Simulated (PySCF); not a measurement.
# H₁₂RhO₆ (+3): NMR shieldings

Wanted: NMR shieldings for H₁₂RhO₆ (+3) (`[OH2]->[Rh+3](<-[OH2])(<-[OH2])(<-[OH2])(<-[OH2])<-[OH2]`).

Computed with PySCF 2.14.0 and routines of our own; the level stands in each step. Atoms count from 0.

## 1. The starting structure

19 atoms, charge 3, multiplicity 1; geometry from: GFN2-xTB.

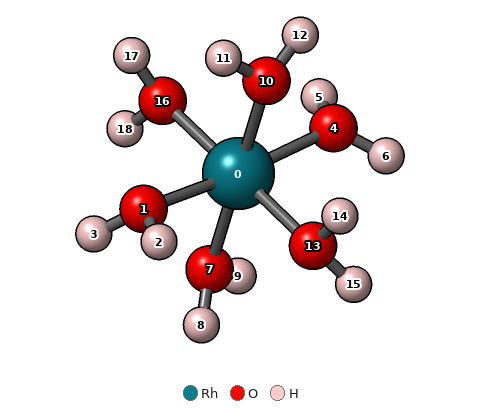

The starting geometry (rhodium blue, oxygen red, hydrogen pink); sticks join atoms by distance alone.

## 2. NMR shieldings: PBE/pcJ-1 Rh:dyall-v2z, spin-free

Job settings and geometry (Å):

```
{"job": {"xc": "PBE", "basis": {"default": "pcJ-1", "Rh": "dyall-v2z"}, "rel": "sf", "two": true, "kind": "hnmr"}, "charge": 3, "multiplicity": 1}
Rh    -0.018650    -0.006080     0.009600
O     -0.055030     0.101630     2.039440
H     -0.200330     0.985710     2.418690
H      0.643620    -0.325020     2.562720
O     -0.143230    -0.176800    -2.029520
H      0.029170    -1.045440    -2.429320
H      0.117700     0.510120    -2.661700
O      2.034840    -0.028640     0.062720
H      2.502560     0.630600     0.602680
H      2.557790    -0.153320    -0.746300
O     -2.050350     0.057890    -0.002750
H     -2.550700    -0.256480     0.769240
H     -2.503250    -0.247380    -0.807470
O     -0.126670     2.034940     0.031260
H     -1.031720     2.390060    -0.025290
H      0.437360     2.598590    -0.523030
O      0.072170    -2.048060     0.016420
H     -0.631920    -2.562050     0.445920
H      0.916630    -2.460280     0.266680
```

With the program's defaults for keys left out, this is: PBE/pcJ-1 Rh:dyall-v2z GIAO NMR shielding, X2C without spin-orbit coupling but with the spin-dependent field terms, Gaussian nuclei, gas phase.

Command:

```
$ OMP_NUM_THREADS=1 python heavy_run.py task.json out
```

This one command runs all jobs of the session in turn.

The log of the run:

```text
spin-free SCF
coarse grid: 68920 points
cycle   1  E = -5228.9941978208  dE =  1.278e+01  |g| = 5.208e+00  |ddm| = 7.015e+00
cycle   2  E = -5076.7565213106  dE =  1.522e+02  |g| = 3.720e+01  |ddm| = 2.620e+01
cycle   3  E = -5190.5154235875  dE = -1.138e+02  |g| = 2.170e+01  |ddm| = 9.851e+00
cycle   4  E = -5209.3156179179  dE = -1.880e+01  |g| = 1.618e+01  |ddm| = 3.918e+00
cycle   5  E = -5222.5146467601  dE = -1.320e+01  |g| = 1.136e+01  |ddm| = 5.805e+00
cycle   6  E = -5226.4475152544  dE = -3.933e+00  |g| = 9.413e+00  |ddm| = 4.477e+00
cycle   7  E = -5230.2079762879  dE = -3.760e+00  |g| = 7.874e+00  |ddm| = 3.808e+00
cycle   8  E = -5231.2814147409  dE = -1.073e+00  |g| = 7.059e+00  |ddm| = 3.058e+00
cycle   9  E = -5233.5233466419  dE = -2.242e+00  |g| = 5.892e+00  |ddm| = 3.219e+00
cycle  10  E = -5212.9785576154  dE =  2.054e+01  |g| = 9.933e+00  |ddm| = 9.832e+00
cycle  11  E = -5240.2759490627  dE = -2.730e+01  |g| = 1.646e+00  |ddm| = 8.583e+00
cycle  12  E = -5240.5040198563  dE = -2.281e-01  |g| = 1.115e+00  |ddm| = 1.324e+00
cycle  13  E = -5240.6911218135  dE = -1.871e-01  |g| = 3.813e-01  |ddm| = 7.188e-01
cycle  14  E = -5240.7121087810  dE = -2.099e-02  |g| = 1.284e-01  |ddm| = 2.201e-01
cycle  15  E = -5240.7140936949  dE = -1.985e-03  |g| = 7.613e-02  |ddm| = 1.002e-01
cycle  16  E = -5240.7148874241  dE = -7.937e-04  |g| = 2.952e-02  |ddm| = 4.085e-02
cycle  17  E = -5240.7150167039  dE = -1.293e-04  |g| = 1.103e-02  |ddm| = 1.365e-02
cycle  18  E = -5240.7150359661  dE = -1.926e-05  |g| = 3.776e-03  |ddm| = 7.577e-03
cycle  19  E = -5240.7150382047  dE = -2.239e-06  |g| = 1.720e-03  |ddm| = 2.857e-03
final grid: 145936 points
cycle  20  E = -5240.7151254891  dE = -3.181e-07  |g| = 5.325e-03  |ddm| = 4.205e-03
cycle  21  E = -5240.7151079626  dE =  1.753e-05  |g| = 1.136e-02  |ddm| = 7.381e-03
cycle  22  E = -5240.7151279933  dE = -2.003e-05  |g| = 1.997e-03  |ddm| = 5.978e-03
cycle  23  E = -5240.7151279289  dE =  6.439e-08  |g| = 2.011e-03  |ddm| = 1.693e-03
cycle  24  E = -5240.7151285619  dE = -6.330e-07  |g| = 1.869e-04  |ddm| = 9.652e-04
cycle  25  E = -5240.7151285674  dE = -5.479e-09  |g| = 3.454e-05  |ddm| = 9.554e-05
converged SCF energy = -5240.7151285674
two-component SCF
cycle   1  E = -5240.7151285678  dE = -5.241e+03  |FDS-SDF| = 3.454e-05
cycle   2  E = -5240.7151285673  dE =  4.966e-10  |FDS-SDF| = 6.495e-05
converged, E = -5240.7151285673

Field gradients (au) and densities at the nuclei (bohr^-3)
atom        Vxx        Vyy        Vzz        centre      nuclear mean
  0 Rh    -0.0157    -0.1213     0.1370     119295.923     116958.842
  1 O      0.6155     1.1029    -1.7184        311.115        311.104
  2 H     -0.1652    -0.2297     0.3949          0.432          0.432
  3 H     -0.1697    -0.2307     0.4004          0.433          0.433
  4 O      0.6673     1.1590    -1.8264        311.021        311.010
  5 H     -0.1677    -0.2322     0.3999          0.431          0.431
  6 H     -0.1703    -0.2384     0.4087          0.433          0.433
  7 O      0.6174     1.1368    -1.7542        311.072        311.061
  8 H     -0.1669    -0.2320     0.3989          0.433          0.433
  9 H     -0.1685    -0.2331     0.4016          0.433          0.433
 10 O      0.6011     1.0935    -1.6946        311.099        311.089
 11 H     -0.1691    -0.2282     0.3973          0.431          0.431
 12 H     -0.1687    -0.2276     0.3963          0.430          0.430
 13 O      0.5921     1.1032    -1.6953        311.114        311.104
 14 H     -0.1651    -0.2264     0.3915          0.431          0.431
 15 H     -0.1709    -0.2317     0.4026          0.433          0.433
 16 O      0.6010     1.1010    -1.7020        311.110        311.099
 17 H     -0.1678    -0.2320     0.3998          0.432          0.432
 18 H     -0.1679    -0.2292     0.3971          0.432          0.432
without picture change
  0 Rh                           0.1307                    240156.468

Core orbital energies (eV)
atom   shell        mean    spread
  0 Rh 1s       -23017.555   0.000
  0 Rh 2s        -3351.623   0.000
  0 Rh 3s         -612.649   0.000
  0 Rh 4s          -98.792   0.000
  0 Rh 2p1/2     -3006.532   0.000
  0 Rh 2p3/2     -3006.524   0.008
  0 Rh 3p1/2      -499.052   0.000
  0 Rh 3p3/2      -499.037   0.013
  0 Rh 4p1/2       -66.762   0.000
  0 Rh 4p3/2       -66.699   0.068
  0 Rh 3d3/2      -317.011   0.006
  0 Rh 3d5/2      -316.856   0.213

vertical triplet (scalar unrestricted SCF): 2.465 eV

Shielding tensors (ppm)
atom      isotropic    diamagn.    paramagn.     s11        s22        s33       span
  0 Rh    -6663.44     4125.35   -10788.78   -6781.73   -6707.16   -6501.42     280.31
  1 O       383.11      381.19        1.92     305.61     332.57     511.13     205.52
  2 H        27.93       26.44        1.49      19.61      21.00      43.17      23.56
  3 H        27.70       26.60        1.10      19.69      20.57      42.85      23.16
  4 O       385.64      382.45        3.18     311.20     325.63     520.08     208.88
  5 H        27.91       26.64        1.27      19.49      20.85      43.40      23.92
  6 H        27.74       26.94        0.79      19.24      20.67      43.29      24.05
  7 O       390.41      382.11        8.30     308.98     341.49     520.76     211.78
  8 H        27.96       26.92        1.04      19.47      20.91      43.50      24.03
  9 H        27.86       26.90        0.96      19.38      20.86      43.35      23.96
 10 O       379.63      381.46       -1.82     305.94     323.46     509.48     203.54
 11 H        27.46       26.38        1.09      19.00      20.64      42.75      23.74
 12 H        27.62       26.30        1.32      19.29      20.56      43.01      23.71
 13 O       380.23      381.48       -1.25     304.53     327.85     508.29     203.77
 14 H        27.80       26.44        1.36      19.41      20.83      43.15      23.74
 15 H        27.50       26.85        0.65      19.27      20.55      42.68      23.41
 16 O       382.28      381.22        1.07     305.82     334.68     506.36     200.54
 17 H        27.56       26.49        1.07      19.14      20.53      43.00      23.86
 18 H        27.79       26.58        1.22      19.37      21.10      42.90      23.53
```

Run time: 2.1 min. Hardware: 1 thread of AMD EPYC 9R45, shared host; peak memory 2.1 GiB.

## 3. NMR shieldings: PBE/pcJ-1 Rh:dyall-v2z, non-relativistic

The job, as its differences from that of step 2:

```diff
@@ -1,2 +1,2 @@
-{"job": {"xc": "PBE", "basis": {"default": "pcJ-1", "Rh": "dyall-v2z"}, "rel": "sf", "two": true, "kind": "hnmr"}, "charge": 3, "multiplicity": 1}
+{"job": {"xc": "PBE", "basis": {"default": "pcJ-1", "Rh": "dyall-v2z"}, "rel": "nr", "kind": "hnmr"}, "charge": 3, "multiplicity": 1}
 Rh    -0.018650    -0.006080     0.009600
```

Level: PBE/pcJ-1 Rh:dyall-v2z GIAO NMR shielding, non-relativistic, Gaussian nuclei, gas phase.

The log of the run:

```text
non-relativistic SCF
coarse grid: 68920 points
cycle   1  E = -5132.2629554274  dE = -7.876e+01  |g| = 8.487e+00  |ddm| = 7.266e+00
cycle   2  E = -4971.5646749012  dE =  1.607e+02  |g| = 3.811e+01  |ddm| = 2.676e+01
cycle   3  E = -5121.5893195197  dE = -1.500e+02  |g| = 1.431e+01  |ddm| = 1.666e+01
cycle   4  E = -5135.8640736992  dE = -1.427e+01  |g| = 7.051e+00  |ddm| = 8.429e+00
cycle   5  E = -5130.1215045125  dE =  5.743e+00  |g| = 6.742e+00  |ddm| = 6.921e+00
cycle   6  E = -5143.9327413031  dE = -1.381e+01  |g| = 2.211e+00  |ddm| = 5.824e+00
cycle   7  E = -5144.5112513482  dE = -5.785e-01  |g| = 1.099e+00  |ddm| = 1.327e+00
cycle   8  E = -5144.6425097026  dE = -1.313e-01  |g| = 6.868e-01  |ddm| = 8.435e-01
cycle   9  E = -5144.7119290388  dE = -6.942e-02  |g| = 2.362e-01  |ddm| = 4.004e-01
cycle  10  E = -5144.7191976153  dE = -7.269e-03  |g| = 1.328e-01  |ddm| = 1.635e-01
cycle  11  E = -5144.7223223783  dE = -3.125e-03  |g| = 2.511e-02  |ddm| = 7.650e-02
cycle  12  E = -5144.7223652680  dE = -4.289e-05  |g| = 2.258e-02  |ddm| = 2.473e-02
cycle  13  E = -5144.7224494748  dE = -8.421e-05  |g| = 3.703e-03  |ddm| = 1.231e-02
cycle  14  E = -5144.7224514750  dE = -2.000e-06  |g| = 2.013e-03  |ddm| = 3.043e-03
final grid: 145936 points
cycle  15  E = -5144.7224829272  dE =  6.062e-06  |g| = 6.867e-03  |ddm| = 5.164e-03
cycle  16  E = -5144.7224177728  dE =  6.515e-05  |g| = 2.223e-02  |ddm| = 1.311e-02
cycle  17  E = -5144.7224900664  dE = -7.229e-05  |g| = 6.299e-04  |ddm| = 9.763e-03
cycle  18  E = -5144.7224901272  dE = -6.079e-08  |g| = 2.347e-04  |ddm| = 3.836e-04
cycle  19  E = -5144.7224901358  dE = -8.620e-09  |g| = 6.899e-05  |ddm| = 1.420e-04
converged SCF energy = -5144.7224901358
check of the scalar solution
cycle   1  E = -5144.7224901358  dE = -5.145e+03  |FDS-SDF| = 6.899e-05
cycle   2  E = -5144.7224901308  dE =  5.013e-09  |FDS-SDF| = 1.886e-04
cycle   3  E = -5144.7224901366  dE = -5.798e-09  |FDS-SDF| = 2.705e-05
converged, E = -5144.7224901366

Field gradients (au) and densities at the nuclei (bohr^-3)
atom        Vxx        Vyy        Vzz        centre      nuclear mean
  0 Rh    -0.0144    -0.1059     0.1203      63330.636      63153.409
  1 O      0.6007     1.1058    -1.7066        308.527        308.514
  2 H     -0.1656    -0.2298     0.3955          0.432          0.432
  3 H     -0.1701    -0.2309     0.4010          0.433          0.433
  4 O      0.6519     1.1631    -1.8150        308.433        308.420
  5 H     -0.1681    -0.2324     0.4005          0.431          0.431
  6 H     -0.1707    -0.2386     0.4094          0.433          0.433
  7 O      0.6002     1.1410    -1.7412        308.483        308.470
  8 H     -0.1674    -0.2322     0.3996          0.433          0.433
  9 H     -0.1689    -0.2333     0.4022          0.433          0.433
 10 O      0.5859     1.0963    -1.6822        308.512        308.499
 11 H     -0.1696    -0.2283     0.3979          0.431          0.431
 12 H     -0.1692    -0.2277     0.3969          0.430          0.430
 13 O      0.5762     1.1063    -1.6825        308.526        308.513
 14 H     -0.1656    -0.2265     0.3921          0.431          0.431
 15 H     -0.1713    -0.2319     0.4032          0.433          0.433
 16 O      0.5847     1.1044    -1.6890        308.522        308.509
 17 H     -0.1683    -0.2322     0.4004          0.433          0.433
 18 H     -0.1684    -0.2294     0.3977          0.432          0.432

Core orbital energies (eV)
atom   shell        mean    spread
  0 Rh 1s       -22387.942   0.000
  0 Rh 2s        -3197.902   0.000
  0 Rh 3s         -582.422   0.000
  0 Rh 4s          -93.052   0.000
  0 Rh 2p        -2965.896   0.012
  0 Rh 3p         -490.544   0.022
  0 Rh 4p          -65.171   0.093
  0 Rh 3d         -321.265   0.232

Shielding tensors (ppm)
atom      isotropic    diamagn.    paramagn.     s11        s22        s33       span
  0 Rh    -7221.44     4401.96   -11623.40   -7335.38   -7264.77   -7064.16     271.21
  1 O       375.94      383.69       -7.75     302.54     325.92     499.37     196.84
  2 H        27.88       26.49        1.39      19.64      21.05      42.95      23.32
  3 H        27.65       26.64        1.01      19.72      20.61      42.63      22.92
  4 O       379.39      384.95       -5.56     308.26     319.81     510.08     201.82
  5 H        27.89       26.69        1.20      19.50      20.91      43.24      23.74
  6 H        27.71       26.99        0.72      19.27      20.71      43.15      23.88
  7 O       384.19      384.62       -0.43     305.94     336.12     510.50     204.56
  8 H        27.93       26.97        0.96      19.50      20.97      43.33      23.83
  9 H        27.83       26.95        0.88      19.41      20.90      43.18      23.77
 10 O       372.50      383.97      -11.46     302.46     316.97     498.08     195.62
 11 H        27.43       26.42        1.00      19.05      20.68      42.55      23.50
 12 H        27.57       26.34        1.23      19.31      20.61      42.79      23.48
 13 O       373.42      383.99      -10.56     301.10     321.82     497.34     196.23
 14 H        27.75       26.48        1.27      19.43      20.87      42.95      23.52
 15 H        27.46       26.89        0.56      19.30      20.60      42.48      23.18
 16 O       375.23      383.73       -8.51     302.35     328.61     494.72     192.36
 17 H        27.51       26.53        0.98      19.17      20.57      42.79      23.62
 18 H        27.75       26.62        1.13      19.40      21.15      42.69      23.29
```

Wall time 43 s (1 thread of AMD EPYC 9R45, shared host); peak memory 1.9 GiB.

## 4. NMR shieldings: GIAO PBE/pcJ-1 Rh:def2-TZVP, core potentials from Rb on, else non-relativistic

The job, as its differences from that of step 3:

```diff
@@ -1,2 +1,2 @@
-{"job": {"xc": "PBE", "basis": {"default": "pcJ-1", "Rh": "dyall-v2z"}, "rel": "nr", "kind": "hnmr"}, "charge": 3, "multiplicity": 1}
+{"job": {"xc": "PBE", "basis": {"default": "pcJ-1", "Rh": "def2-TZVP"}, "rel": "ecp", "pop": false, "kind": "hnmr"}, "charge": 3, "multiplicity": 1}
 Rh    -0.018650    -0.006080     0.009600
```

Method: GIAO PBE/pcJ-1 Rh:def2-TZVP NMR shielding, scalar-relativistic core potentials on the heavy atoms, no spin-orbit coupling, gas phase.

The log of the run:

```text
coarse grid: 68920 points
cycle   1  E = -566.1158194091  dE = -5.537e+00  |g| = 2.841e+00  |ddm| = 4.921e+00
cycle   2  E = -552.9431140324  dE =  1.317e+01  |g| = 5.816e+00  |ddm| = 7.573e+00
cycle   3  E = -564.5312385356  dE = -1.159e+01  |g| = 3.545e+00  |ddm| = 7.635e+00
cycle   4  E = -566.4076774507  dE = -1.876e+00  |g| = 2.399e+00  |ddm| = 1.695e+00
cycle   5  E = -565.8972436192  dE =  5.104e-01  |g| = 2.701e+00  |ddm| = 1.575e+00
cycle   6  E = -566.9795668462  dE = -1.082e+00  |g| = 1.728e+00  |ddm| = 1.656e+00
cycle   7  E = -567.0161453382  dE = -3.658e-02  |g| = 1.743e+00  |ddm| = 1.293e+00
cycle   8  E = -567.4497945102  dE = -4.336e-01  |g| = 8.881e-01  |ddm| = 9.958e-01
cycle   9  E = -567.5690240614  dE = -1.192e-01  |g| = 4.020e-01  |ddm| = 5.901e-01
cycle  10  E = -567.5917262272  dE = -2.270e-02  |g| = 1.893e-01  |ddm| = 2.653e-01
cycle  11  E = -567.5979775920  dE = -6.251e-03  |g| = 5.191e-02  |ddm| = 1.228e-01
cycle  12  E = -567.5983299440  dE = -3.524e-04  |g| = 2.644e-02  |ddm| = 3.979e-02
cycle  13  E = -567.5984454257  dE = -1.155e-04  |g| = 6.875e-03  |ddm| = 1.715e-02
cycle  14  E = -567.5984523002  dE = -6.875e-06  |g| = 3.019e-03  |ddm| = 4.932e-03
final grid: 145936 points
cycle  15  E = -567.5984268285  dE =  7.393e-06  |g| = 7.264e-03  |ddm| = 6.798e-03
cycle  16  E = -567.5983813629  dE =  4.547e-05  |g| = 1.752e-02  |ddm| = 1.383e-02
cycle  17  E = -567.5984362369  dE = -5.487e-05  |g| = 5.122e-04  |ddm| = 9.789e-03
cycle  18  E = -567.5984362804  dE = -4.349e-08  |g| = 5.902e-05  |ddm| = 2.693e-04
cycle  19  E = -567.5984362809  dE = -5.102e-10  |g| = 2.597e-05  |ddm| = 5.084e-05
converged SCF energy = -567.5984362809

GIAO shielding tensors (ppm)
atom      isotropic    diamagn.    paramagn.     s11        s22        s33       span
  0 Rh         nan         nan         nan        nan        nan        nan        nan
  1 O      406.676     392.251      14.425    295.997    347.208    576.825    280.828
  2 H       28.482      26.988       1.494     19.055     21.468     44.922     25.867
  3 H       28.186      27.071       1.115     19.191     21.029     44.339     25.147
  4 O      408.725     392.829      15.896    301.987    338.345    585.842    283.855
  5 H       28.484      27.113       1.371     19.254     21.032     45.164     25.910
  6 H       28.202      27.257       0.945     19.170     20.836     44.599     25.429
  7 O      413.511     392.566      20.946    299.332    356.411    584.791    285.459
  8 H       28.478      27.341       1.137     19.318     21.060     45.055     25.737
  9 H       28.323      27.264       1.059     19.040     21.239     44.691     25.650
 10 O      402.346     392.888       9.457    296.188    336.658    574.191    278.003
 11 H       27.872      26.880       0.992     18.554     20.939     44.124     25.571
 12 H       28.128      26.863       1.265     18.725     20.907     44.751     26.026
 13 O      402.353     392.516       9.837    294.532    341.067    571.462    276.930
 14 H       28.324      27.009       1.315     18.713     21.263     44.995     26.282
 15 H       27.904      27.230       0.674     18.972     20.827     43.913     24.940
 16 O      404.509     392.245      12.264    296.004    349.273    568.249    272.245
 17 H       27.975      26.953       1.023     18.677     20.800     44.449     25.772
 18 H       28.265      27.106       1.159     18.959     21.453     44.384     25.425
```

Run time: 61 s. Hardware: 1 thread of AMD EPYC 9R45, shared host; peak memory 1.7 GiB.

An atom whose core is replaced by a potential has no meaningful shielding, so its row holds no numbers.

## 5. Shieldings side by side

| run | Rh0 | O1 | O10 | O4 | O7 | O16 | O13 | time |
| --- | --- | --- | --- | --- | --- | --- | --- | --- |
| step 2, PBE/pcJ-1 Rh:dyall-v2z, spin-free with spin-dependent field terms | -6663.4 | 383.1 | 379.6 | 385.6 | 390.4 | 382.3 | 380.2 | 2.1 min |
| step 3, PBE/pcJ-1 Rh:dyall-v2z, non-relativistic | -7221.4 | 375.9 | 372.5 | 379.4 | 384.2 | 375.2 | 373.4 | 43 s |
| step 4, GIAO PBE/pcJ-1 Rh:def2-TZVP, core potentials from Rb on, else non-relativistic | – | 406.7 | 402.3 | 408.7 | 413.5 | 404.5 | 402.4 | 61 s |

## 6. Summary of results

| quantity | value |
| --- | --- |
| shieldings (step 2, PBE/pcJ-1 Rh:dyall-v2z, spin-free with spin-dependent field terms) | Rh0 -6663.4, O1 383.1, O4 385.6, O7 390.4, O10 379.6, O13 380.2, O16 382.3 ppm |
| shieldings (step 3, PBE/pcJ-1 Rh:dyall-v2z, non-relativistic) | Rh0 -7221.4, O1 375.9, O4 379.4, O7 384.2, O10 372.5, O13 373.4, O16 375.2 ppm |
| shieldings (step 4, GIAO PBE/pcJ-1 Rh:def2-TZVP, core potentials from Rb on, else non-relativistic) | O1 406.7, O4 408.7, O7 413.5, O10 402.3, O13 402.4, O16 404.5 ppm |

In step 2, Rh0 has the widest tensor, 280 ppm. The steps not marked spin–orbit leave spin-orbit coupling out. Rh0 moves most between the runs, by 558 ppm; the labels say what changes from run to run. No run holds spin-orbit coupling, which is large for shieldings at and beside heavy atoms. The geometry comes from tight binding, which is rough for metal atoms, and these values hang on it.
